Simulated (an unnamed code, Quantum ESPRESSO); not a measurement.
# Sc2CCl2 MXene, 1 layer in an electric field, part 3 of 7

Aim: how Sc2CCl2 MXene, 1 layer screens a field along its normal, and what the field does to its bands.

Quantum ESPRESSO 7.5; plane-wave DFT, PBE, GBRV ultrasoft pseudopotentials; geometry and cross-check by the unnamed code with PAW datasets.

So far. Step 3 (Ground state: no field): The run needed 14 iterations to bring the estimated error under 1e-09 Ry. Step 4 (Potential by pp.x): The vacuum is flat to 0.1 meV/Å, so its level is well defined. Inside the slab the curve depends on the local part of the pseudopotentials; only the vacuum level has a meaning of its own.

## 5. Band structure: no field

A bands run reads the converged density and follows the path given under K_POINTS.

The input, f0.bands.in:

```
&control
  prefix = 'f0.bands'
  outdir = './out'
  pseudo_dir = './pseudo'
  calculation = 'bands'
  tefield = .true.
  dipfield = .true.
/
&system
  ibrav = 0
  nat = 5
  ntyp = 3
  ecutwfc = 40
  ecutrho = 200
  occupations = 'smearing'
  smearing = 'fd'
  degauss = 0.004
  edir = 3
  emaxpos = 0.97
  eopreg = 0.04
  eamp = 0.0
  nbnd = 26
/
&electrons
  conv_thr = 1e-07
  mixing_beta = 0.4
  electron_maxstep = 120
  mixing_mode = 'local-TF'
/
ATOMIC_SPECIES
  Cl  35.4500  cl_pbe_v1.4.uspp.F.UPF
  Sc  44.9559  sc_pbe_v1.uspp.F.UPF
  C   12.0110  c_pbe_v1.2.uspp.F.UPF
CELL_PARAMETERS angstrom
  3.44543660479831 0.00000000000000 0.00000000000000
  -1.72271830239915 2.98383562688414 -0.00000000000000
  0.00000000000000 -0.00000000000000 23.02912625740000
ATOMIC_POSITIONS crystal
  Cl  0.333333333333 0.666666666667 0.374023181471
  Sc  0.666666666667 0.333333333333 0.446591237779
  C   -0.000000000000 0.000000000000 0.499999845465
  Sc  0.333333333333 0.666666666667 0.553408711050
  Cl  0.666666666667 0.333333333333 0.625977024234
K_POINTS crystal_b
4
  0.0000000000 0.0000000000 0.0000000000 14
  0.5000000000 0.0000000000 0.0000000000 14
  0.3333333333 0.3333333333 0.0000000000 14
  0.0000000000 0.0000000000 0.0000000000 1
```

Launch:

```bash
cp -r out/f0.save out/f0.bands.save
cp out/f0.xml out/f0.bands.xml
OMP_NUM_THREADS=1 mpirun -n 4 pw.x -nk 4 -in f0.bands.in > f0.bands.out
```

Output:

```text
[banner, memory and clock lines left out]
Program PWSCF v.7.5 starts

          URL

     Presently no symmetry can be used with electric field

     Atomic positions and unit cell read from directory:
     ./out/f0.bands.save/

     G-vector sticks info

     bravais-lattice index     =            0
     lattice parameter (alat)  =       6.5109  a.u.
     unit-cell volume          =    1597.6926 (a.u.)^3
     number of atoms/cell      =            5
     number of atomic types    =            3
     number of electrons       =        40.00
     number of Kohn-Sham states=           26
     kinetic-energy cutoff     =      40.0000  Ry
     charge density cutoff     =     200.0000  Ry
     Exchange-correlation= SLA  PW   PBE  PBE
                           (   1   4   3   4   0   0   0)

     celldm(1)=   6.510932  celldm(2)=   0.000000  celldm(3)=   0.000000
     celldm(4)=   0.000000  celldm(5)=   0.000000  celldm(6)=   0.000000

     crystal axes: (cart. coord. in units of alat)
               a(1) = (   1.000000   0.000000   0.000000 )
               a(2) = (  -0.500000   0.866025  -0.000000 )
               a(3) = (   0.000000  -0.000000   6.683950 )

     reciprocal axes: (cart. coord. in units 2 pi/alat)
               b(1) = (  1.000000  0.577350  0.000000 )
               b(2) = ( -0.000000  1.154701  0.000000 )
               b(3) = ( -0.000000  0.000000  0.149612 )

     PseudoPot. # 1 for Cl read from file:
     ./pseudo/cl_pbe_v1.4.uspp.F.UPF
     Pseudo is Ultrasoft + core correction, Zval =  7.0
     Generated by new atomic code, or converted to UPF format
     Using radial grid of  909 points,  6 beta functions with:
                l(1) =   0
                l(2) =   0
                l(3) =   1
                l(4) =   1
                l(5) =   2
                l(6) =   2
     Q(r) pseudized with  8 coefficients,  rinner =    1.300   1.300   1.300
                                                       1.300   1.300

     PseudoPot. # 2 for Sc read from file:
     ./pseudo/sc_pbe_v1.uspp.F.UPF
     Pseudo is Ultrasoft + core correction, Zval = 11.0
     Generated by new atomic code, or converted to UPF format
     Using radial grid of  849 points,  6 beta functions with:
                l(1) =   0
                l(2) =   0
                l(3) =   1
                l(4) =   1
                l(5) =   2
                l(6) =   2
     Q(r) pseudized with  6 coefficients,  rinner =    1.200   1.200   1.200
                                                       1.200   1.200

     PseudoPot. # 3 for C  read from file:
     ./pseudo/c_pbe_v1.2.uspp.F.UPF
     Pseudo is Ultrasoft + core correction, Zval =  4.0
     Generated by new atomic code, or converted to UPF format
     Using radial grid of  721 points,  4 beta functions with:
                l(1) =   0
                l(2) =   0
                l(3) =   1
                l(4) =   1
     Q(r) pseudized with  8 coefficients,  rinner =    1.100   1.100   1.100

     atomic species   valence    mass     pseudopotential
     Cl                7.00    35.45000     Cl( 1.00)
     Sc               11.00    44.95590     Sc( 1.00)
     C                 4.00    12.01100     C ( 1.00)

     No symmetry found

   Cartesian axes

     site n.     atom                  positions (alat units)
         1        Cl     tau(   1) = (  -0.0000000   0.5773503   2.4999523  )
         2        Sc     tau(   2) = (   0.5000000   0.2886751   2.9849935  )
         3        C      tau(   3) = (   0.0000000   0.0000000   3.3419740  )
         4        Sc     tau(   4) = (  -0.0000000   0.5773503   3.6989562  )
         5        Cl     tau(   5) = (   0.5000000   0.2886751   4.1839992  )

     number of k points=    43  Fermi-Dirac smearing, width (Ry)=  0.0040
                       cart. coord. in units 2pi/alat
        k(    1) = (   0.0000000   0.0000000   0.0000000), wk =   0.0465116
        k(    2) = (   0.0357143   0.0206197   0.0000000), wk =   0.0465116
        k(    3) = (   0.0714286   0.0412393   0.0000000), wk =   0.0465116
        k(    4) = (   0.1071429   0.0618590   0.0000000), wk =   0.0465116
        k(    5) = (   0.1428571   0.0824786   0.0000000), wk =   0.0465116
        k(    6) = (   0.1785714   0.1030983   0.0000000), wk =   0.0465116
        k(    7) = (   0.2142857   0.1237179   0.0000000), wk =   0.0465116
        k(    8) = (   0.2500000   0.1443376   0.0000000), wk =   0.0465116
        k(    9) = (   0.2857143   0.1649572   0.0000000), wk =   0.0465116
        k(   10) = (   0.3214286   0.1855769   0.0000000), wk =   0.0465116
        k(   11) = (   0.3571429   0.2061965   0.0000000), wk =   0.0465116
        k(   12) = (   0.3928571   0.2268162   0.0000000), wk =   0.0465116
        k(   13) = (   0.4285714   0.2474358   0.0000000), wk =   0.0465116
        k(   14) = (   0.4642857   0.2680555   0.0000000), wk =   0.0465116
        k(   15) = (   0.5000000   0.2886751   0.0000000), wk =   0.0465116
        k(   16) = (   0.4880952   0.3092948   0.0000000), wk =   0.0465116
        k(   17) = (   0.4761905   0.3299144   0.0000000), wk =   0.0465116
        k(   18) = (   0.4642857   0.3505341   0.0000000), wk =   0.0465116
        k(   19) = (   0.4523810   0.3711537   0.0000000), wk =   0.0465116
        k(   20) = (   0.4404762   0.3917734   0.0000000), wk =   0.0465116
        k(   21) = (   0.4285714   0.4123930   0.0000000), wk =   0.0465116
        k(   22) = (   0.4166667   0.4330127   0.0000000), wk =   0.0465116
        k(   23) = (   0.4047619   0.4536324   0.0000000), wk =   0.0465116
        k(   24) = (   0.3928571   0.4742520   0.0000000), wk =   0.0465116
        k(   25) = (   0.3809524   0.4948717   0.0000000), wk =   0.0465116
        k(   26) = (   0.3690476   0.5154913   0.0000000), wk =   0.0465116
        k(   27) = (   0.3571429   0.5361110   0.0000000), wk =   0.0465116
        k(   28) = (   0.3452381   0.5567306   0.0000000), wk =   0.0465116
        k(   29) = (   0.3333333   0.5773503   0.0000000), wk =   0.0465116
        k(   30) = (   0.3095238   0.5361110   0.0000000), wk =   0.0465116
        k(   31) = (   0.2857143   0.4948717   0.0000000), wk =   0.0465116
        k(   32) = (   0.2619048   0.4536324   0.0000000), wk =   0.0465116
        k(   33) = (   0.2380952   0.4123930   0.0000000), wk =   0.0465116
        k(   34) = (   0.2142857   0.3711537   0.0000000), wk =   0.0465116
        k(   35) = (   0.1904762   0.3299144   0.0000000), wk =   0.0465116
        k(   36) = (   0.1666667   0.2886751   0.0000000), wk =   0.0465116
        k(   37) = (   0.1428571   0.2474358   0.0000000), wk =   0.0465116
[...]
k = 0.4643 0.3505 0.0000 (  6792 PWs)   bands (ev):

   -49.2707 -49.2566 -28.1045 -28.0613 -27.9207 -27.9069 -27.8437 -27.8306
   -15.7685 -15.7666  -8.7218  -5.7802  -5.5931  -4.5015  -4.3520  -3.8145
    -3.7935  -2.6483  -1.5117  -1.3383   0.2474   3.0048   3.1765   3.4351
     3.7610   3.7683

          k = 0.4524 0.3712 0.0000 (  6786 PWs)   bands (ev):

   -49.2702 -49.2567 -28.1013 -28.0593 -27.9281 -27.9057 -27.8425 -27.8350
   -15.7634 -15.7616  -8.7134  -5.7480  -5.5730  -4.4876  -4.3501  -3.8827
    -3.8781  -2.6363  -1.5027  -1.4435   0.3900   3.0338   3.0981   3.3752
     3.7625   3.7784

          k = 0.4405 0.3918 0.0000 (  6790 PWs)   bands (ev):

   -49.2696 -49.2568 -28.0973 -28.0568 -27.9369 -27.9043 -27.8416 -27.8402
   -15.7572 -15.7555  -8.7030  -5.7072  -5.5471  -4.4709  -4.3479  -3.9786
    -3.9670  -2.6222  -1.5540  -1.4919   0.5492   3.0128   3.0621   3.3095
     3.7548   3.7641

          k = 0.4286 0.4124 0.0000 (  6794 PWs)   bands (ev):

   -49.2689 -49.2570 -28.0924 -28.0538 -27.9467 -27.9029 -27.8459 -27.8411
   -15.7501 -15.7486  -8.6913  -5.6583  -5.5154  -4.4522  -4.3461  -4.0906
    -4.0642  -2.6061  -1.6643  -1.4798   0.7201   2.9237   3.0849   3.2408
     3.7338   3.7388

          k = 0.4167 0.4330 0.0000 (  6808 PWs)   bands (ev):

   -49.2681 -49.2572 -28.0868 -28.0506 -27.9573 -27.9018 -27.8516 -27.8410
   -15.7424 -15.7411  -8.6785  -5.6018  -5.4778  -4.4332  -4.3474  -4.2092
    -4.1689  -2.5877  -1.7716  -1.4669   0.8995   2.8325   3.0878   3.1837
     3.6963   3.7160

          k = 0.4048 0.4536 0.0000 (  6808 PWs)   bands (ev):

   -49.2672 -49.2574 -28.0804 -28.0473 -27.9683 -27.9013 -27.8566 -27.8414
   -15.7344 -15.7333  -8.6653  -5.5383  -5.4344  -4.4208  -4.3668  -4.3245
    -4.2628  -2.5665  -1.8741  -1.4537   1.0854   2.7404   3.0340   3.1766
     3.6561   3.6884

          k = 0.3929 0.4743 0.0000 (  6808 PWs)   bands (ev):

   -49.2662 -49.2578 -28.0735 -28.0439 -27.9796 -27.9018 -27.8603 -27.8424
   -15.7266 -15.7257  -8.6522  -5.4685  -5.3851  -4.4783  -4.4478  -4.3707
    -4.2993  -2.5418  -1.9710  -1.4408   1.2765   2.6485   2.9455   3.2002
     3.6153   3.6575

          k = 0.3810 0.4949 0.0000 (  6814 PWs)   bands (ev):

   -49.2652 -49.2582 -28.0660 -28.0408 -27.9909 -27.9036 -27.8621 -27.8439
   -15.7194 -15.7186  -8.6399  -5.3935  -5.3305  -4.5933  -4.5622  -4.3578
    -4.3032  -2.5130  -2.0616  -1.4287   1.4712   2.5579   2.8446   3.2350
     3.5755   3.6244

          k = 0.3690 0.5155 0.0000 (  6818 PWs)   bands (ev):

   -49.2642 -49.2588 -28.0581 -28.0382 -28.0020 -27.9061 -27.8620 -27.8459
   -15.7130 -15.7124  -8.6291  -5.3146  -5.2710  -4.7077  -4.6794  -4.3412
    -4.3018  -2.4793  -2.1452  -1.4182   1.6671   2.4706   2.7362   3.2784
     3.5377   3.5896

          k = 0.3571 0.5361 0.0000 (  6800 PWs)   bands (ev):

   -49.2631 -49.2594 -28.0498 -28.0362 -28.0126 -27.9088 -27.8604 -27.8484
   -15.7079 -15.7076  -8.6204  -5.2347  -5.2087  -4.8126  -4.7898  -4.3261
    -4.3004  -2.4404  -2.2212  -1.4098   1.8589   2.3915   2.6226   3.3298
     3.5029   3.5530

          k = 0.3452 0.5567 0.0000 (  6788 PWs)   bands (ev):

   -49.2621 -49.2602 -28.0413 -28.0350 -28.0225 -27.9108 -27.8578 -27.8513
   -15.7046 -15.7044  -8.6147  -5.1619  -5.1500  -4.8976  -4.8831  -4.3140
    -4.3013  -2.3961  -2.2885  -1.4043   2.0272   2.3394   2.5056   3.3870
     3.4732   3.5141

          k = 0.3333 0.5774 0.0000 (  6780 PWs)   bands (ev):

   -49.2612 -49.2610 -28.0347 -28.0347 -28.0294 -27.9115 -27.8546 -27.8545
   -15.7034 -15.7032  -8.6126  -5.1263  -5.1196  -4.9316  -4.9314  -4.3057
    -4.3055  -2.3462  -2.3462  -1.4024   2.0983   2.3868   2.3868   3.4254
     3.4728   3.4728

          k = 0.3095 0.5361 0.0000 (  6804 PWs)   bands (ev):

   -49.2633 -49.2593 -28.0475 -28.0363 -28.0142 -27.9084 -27.8618 -27.8473
   -15.7088 -15.7085  -8.6222  -5.2074  -5.2018  -4.8277  -4.8018  -4.3287
    -4.3009  -2.4288  -2.2311  -1.4110   2.0007   2.1496   2.7207   3.3821
     3.3914   3.6069

          k = 0.2857 0.4949 0.0000 (  6800 PWs)   bands (ev):

   -49.2661 -49.2578 -28.0577 -28.0385 -27.9973 -27.8999 -27.8692 -27.8399
   -15.7259 -15.7256  -8.6539  -5.2879  -5.2778  -4.6448  -4.6110  -4.3729
    -4.3127  -2.4632  -2.0993  -1.4372   1.8772   1.9214   3.0572   3.2834
     3.3664   3.7428

          k = 0.2619 0.4536 0.0000 (  6821 PWs)   bands (ev):

   -49.2695 -49.2568 -28.0627 -28.0387 -27.9821 -27.8879 -27.8753 -27.8330
   -15.7560 -15.7557  -8.7096  -5.3118  -5.2842  -4.4693  -4.4308  -4.4086
    -4.3264  -2.4500  -1.9574  -1.4781   1.7109   1.7746   3.1823   3.3116
     3.3589   3.8317

          k = 0.2381 0.4124 0.0000 (  6829 PWs)   bands (ev):

   -49.2734 -49.2562 -28.0632 -28.0346 -27.9695 -27.8784 -27.8741 -27.8270
   -15.7992 -15.7985  -8.7880  -5.2721  -5.2155  -4.5146  -4.4209  -4.2237
    -4.1939  -2.3952  -1.8131  -1.5254   1.5262   1.6984   3.0887   3.3625
     3.4381   3.8342

          k = 0.2143 0.3712 0.0000 (  6817 PWs)   bands (ev):

   -49.2778 -49.2562 -28.0610 -28.0253 -27.9590 -27.8771 -27.8598 -27.8223
   -15.8545 -15.8525  -8.8850  -5.1688  -5.0795  -4.5747  -4.4943  -4.0181
    -4.0103  -2.3070  -1.6766  -1.5663   1.3760   1.6479   3.0084   3.3641
     3.4283   3.7437

          k = 0.1905 0.3299 0.0000 (  6841 PWs)   bands (ev):

   -49.2825 -49.2566 -28.0592 -28.0108 -27.9481 -27.8717 -27.8461 -27.8188
   -15.9193 -15.9151  -8.9946  -5.0055  -4.9016  -4.6006  -4.5941  -3.8381
    -3.8246  -2.1917  -1.6206  -1.5254   1.2692   1.6198   2.9451   3.3017
     3.3443   3.5994

          k = 0.1667 0.2887 0.0000 (  6849 PWs)   bands (ev):

   -49.2874 -49.2574 -28.0607 -27.9915 -27.9333 -27.8637 -27.8335 -27.8167
   -15.9902 -15.9831  -9.1104  -4.7890  -4.7701  -4.7140  -4.5109  -3.6858
    -3.6531  -2.0529  -1.6374  -1.4098   1.2124   1.6097   2.8864   3.1087
     3.2701   3.4588

          k = 0.1429 0.2474 0.0000 (  6877 PWs)   bands (ev):

   -49.2922 -49.2585 -28.0660 -27.9687 -27.9138 -27.8544 -27.8228 -27.8155
   -16.0633 -16.0525  -9.2264  -4.8469  -4.7301  -4.5289  -4.2768  -3.5589
    -3.5091  -1.8925  -1.6484  -1.2994   1.2081   1.6138   2.7491   2.9824
     3.1367   3.3077

          k = 0.1190 0.2062 0.0000 (  6871 PWs)   bands (ev):

   -49.2967 -49.2597 -28.0739 -27.9438 -27.8916 -27.8448 -27.8173 -27.8123
   -16.1344 -16.1195  -9.3367  -4.9829  -4.6976  -4.2386  -4.0082  -3.4604
    -3.3934  -1.7116  -1.6563  -1.1956   1.2509   1.6297   2.5226   2.9612
     3.0049   3.1846

          k = 0.0952 0.1650 0.0000 (  6873 PWs)   bands (ev):

   -49.3008 -49.2610 -28.0827 -27.9185 -27.8706 -27.8344 -27.8181 -27.8060
   -16.1993 -16.1801  -9.4359  -5.1116  -4.6537  -3.9350  -3.7574  -3.3905
    -3.3020  -1.6682  -1.5120  -1.0974   1.3275   1.6528   2.2964   2.9136
     2.9650   3.0952

          k = 0.0714 0.1237 0.0000 (  6887 PWs)   bands (ev):

   -49.3042 -49.2622 -28.0908 -27.8945 -27.8547 -27.8223 -27.8207 -27.8014
   -16.2543 -16.2310  -9.5189  -5.2232  -4.6030  -3.6407  -3.5544  -3.3452
    -3.2302  -1.6890  -1.2999  -1.0086   1.4193   1.6715   2.1016   2.8771
     2.9723   3.0421

          k = 0.0476 0.0825 0.0000 (  6899 PWs)   bands (ev):

   -49.3068 -49.2631 -28.0973 -27.8730 -27.8452 -27.8249 -27.8099 -27.7988
   -16.2960 -16.2695  -9.5815  -5.3092  -4.5553  -3.4138  -3.3883  -3.3159
    -3.1767  -1.7182  -1.0950  -0.9374   1.5068   1.6637   1.9642   2.8921
     2.9756   3.0245

          k = 0.0238 0.0412 0.0000 (  6907 PWs)   bands (ev):

   -49.3084 -49.2637 -28.1014 -27.8553 -27.8406 -27.8313 -27.8007 -27.7976
   -16.3220 -16.2934  -9.6204  -5.3634  -4.5213  -3.3334  -3.3118  -3.1995
    -3.1445  -1.7469  -0.9373  -0.8920   1.5721   1.6224   1.9021   2.9336
     2.9655   3.0388

          k = 0.0000 0.0000 0.0000 (  6891 PWs)   bands (ev):

   -49.3089 -49.2639 -28.1028 -27.8435 -27.8391 -27.8391 -27.7973 -27.7973
   -16.3309 -16.3015  -9.6336  -5.3818  -4.5090  -3.3071  -3.3071  -3.1344
    -3.1344  -1.7596  -0.8766  -0.8766   1.5971   1.5971   1.8883   2.9592
     2.9592   3.0497

     XML data file, pseudopotentials, collected wavefunctions

[key lines of the parts left out:]
Dipole field         -0.0000 Ry au,
```

Hardware: 4 MPI ranks of Arm Neoverse V1, shared host.

Read from the output:

| Quantity | Value |
| --- | --- |
| valence top, on the run's zero | -0.8766 eV |
| conduction bottom, on the run's zero | 0.02138 eV |

Band numbers count within the set of bands kept for display. Electronic bands along the path, in eV, zero at the highest filled level of the SCF mesh; v1 is the highest filled band, c1 the lowest empty one:

```
point     v4     v3     v2     v1    c1    c2    c3    c4
    Γ  -2.26  -0.88   0.00   0.00  2.47  2.47  2.76  3.84
    M  -2.80  -1.79  -0.65  -0.28  0.90  3.83  4.18  4.42
    K  -3.43  -1.47  -1.47  -0.53  2.98  3.26  3.26  4.30
    Γ  -2.26  -0.88   0.00   0.00  2.47  2.47  2.76  3.84
```

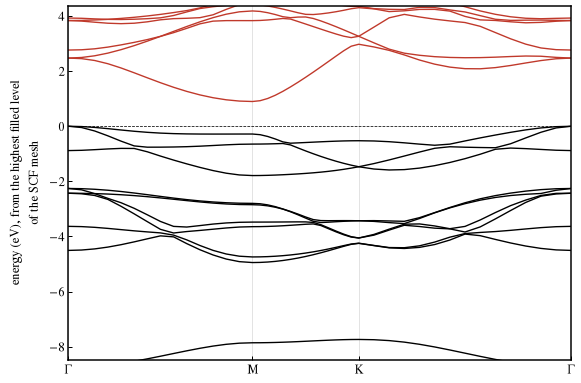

Electronic bands along the path; lines of filled and empty bands in two colours.

Along this path the valence top lies at Γ and the conduction bottom at M.

## 6. Ground state: field 0.1 V/Å

eamp is the field in Hartree atomic units (1 a.u. = 51.42 V/Å). With dipfield on, it is the field in the vacuum beside an isolated sheet. The run starts from the density of the one before.

The input, f1.in:

```
&control
  prefix = 'f1'
  outdir = './out'
  pseudo_dir = './pseudo'
  calculation = 'scf'
  tprnfor = .true.
  tefield = .true.
  dipfield = .true.
/
&system
  ibrav = 0
  nat = 5
  ntyp = 3
  ecutwfc = 40
  ecutrho = 200
  occupations = 'smearing'
  smearing = 'fd'
  degauss = 0.004
  edir = 3
  emaxpos = 0.97
  eopreg = 0.04
  eamp = 0.00194469
/
&electrons
  conv_thr = 1e-09
  mixing_beta = 0.4
  electron_maxstep = 120
  mixing_mode = 'plain'
  startingpot = 'file'
/
ATOMIC_SPECIES
  Cl  35.4500  cl_pbe_v1.4.uspp.F.UPF
  Sc  44.9559  sc_pbe_v1.uspp.F.UPF
  C   12.0110  c_pbe_v1.2.uspp.F.UPF
CELL_PARAMETERS angstrom
  3.44543660479831 0.00000000000000 0.00000000000000
  -1.72271830239915 2.98383562688414 -0.00000000000000
  0.00000000000000 -0.00000000000000 23.02912625740000
ATOMIC_POSITIONS crystal
  Cl  0.333333333333 0.666666666667 0.374023181471
  Sc  0.666666666667 0.333333333333 0.446591237779
  C   -0.000000000000 0.000000000000 0.499999845465
  Sc  0.333333333333 0.666666666667 0.553408711050
  Cl  0.666666666667 0.333333333333 0.625977024234
K_POINTS automatic
  12 12 1 0 0 0
```

Launch:

```bash
cp -r out/f0.save out/f1.save
OMP_NUM_THREADS=1 mpirun -n 4 pw.x -nk 4 -in f1.in > f1.out
```

Output:

```text
[banner, memory and clock lines left out]
Program PWSCF v.7.5 starts
[...]
number of electrons       =        40.00
     number of Kohn-Sham states=           24
     kinetic-energy cutoff     =      40.0000  Ry
     charge density cutoff     =     200.0000  Ry
[...]
number of k points=    74  Fermi-Dirac smearing, width (Ry)=  0.0040
[...]
Dense  grid:    76353 G-vectors     FFT dimensions: (  30,  30, 200)
[...]
The initial density is read from file :
[...]
negative rho (up, down):  2.996E-02 0.000E+00
[...]
Starting wfcs are   38 randomized atomic wfcs
[...]
negative rho (up, down):  3.003E-02 0.000E+00
[...]
estimated scf accuracy    <       0.00879875 Ry
[...]
negative rho (up, down):  3.003E-02 0.000E+00
[...]
estimated scf accuracy    <       0.07608806 Ry
[...]
negative rho (up, down):  3.003E-02 0.000E+00
[...]
estimated scf accuracy    <       0.00018547 Ry
[...]
negative rho (up, down):  3.002E-02 0.000E+00
[...]
estimated scf accuracy    <       0.00000633 Ry
[...]
negative rho (up, down):  3.000E-02 0.000E+00
[...]
estimated scf accuracy    <       0.00000329 Ry
[...]
negative rho (up, down):  2.998E-02 0.000E+00
[...]
estimated scf accuracy    <       0.00000082 Ry
[...]
negative rho (up, down):  2.997E-02 0.000E+00
[...]
estimated scf accuracy    <       0.00000094 Ry
[...]
negative rho (up, down):  2.997E-02 0.000E+00
[...]
estimated scf accuracy    <       0.00000016 Ry
[...]
negative rho (up, down):  2.996E-02 0.000E+00
[...]
estimated scf accuracy    <       0.00000002 Ry
[...]
negative rho (up, down):  2.996E-02 0.000E+00
[...]
Computed dipole along edir(3) :
        Dipole                0.0735 Ry au,          0.1868 Debye
        Dipole field          0.0006 Ry au,
        E field amplitude [Ha a.u.]:  1.9447E-03
        Potential amp.        0.1142 Ry
        Total length         41.7780 bohr
[...]
the Fermi energy is    -0.4084 ev
!    total energy              =    -267.29419045 Ry
     estimated scf accuracy    <          7.0E-10 Ry
     smearing contrib. (-TS)   =      -0.00000135 Ry
     internal energy E=F+TS    =    -267.29418910 Ry
[...]
one-electron contribution =   -2011.20690275 Ry
     hartree contribution      =    1007.08491075 Ry
     xc contribution           =     -49.31408555 Ry
     ewald contribution        =     786.14213183 Ry
     electric field correction =      -0.00024337 Ry
     convergence has been achieved in  10 iterations
     negative rho (up, down):  2.996E-02 0.000E+00
[...]
Total force =     0.002889     Total SCF correction =     0.000103
[...]
```

Numbers from this step:

* free energy: -3636.7227 eV
* Fermi energy: -0.4084 eV
* dipole along the normal: 0.03889 e·Å
* valence top, on the run's zero: -0.8607 eV
* conduction bottom, on the run's zero: 0.03721 eV
* gap by band count: 0.8979 eV

The dipole goes from -0.0000 to 0.0389 e Å, 0.3891 e Å per V/Å.

(Continued in part 4 of 7.)

[Logs are printed without paths, hosts, clocks, repeated set-up lines and the standing remarks that a program may print on its own settings, such as how far it seeks lower states.]

[Hosts, paths, dates, database ids (printed as entryN), source tags and the programs' standing remarks are cut or masked in the printed files.]

[Maps of the electrostatic potential energy from the unnamed code leave out the sawtooth potential of an applied field or a dipole correction, so their vacuum need not be flat; planar profiles and work functions include it.]
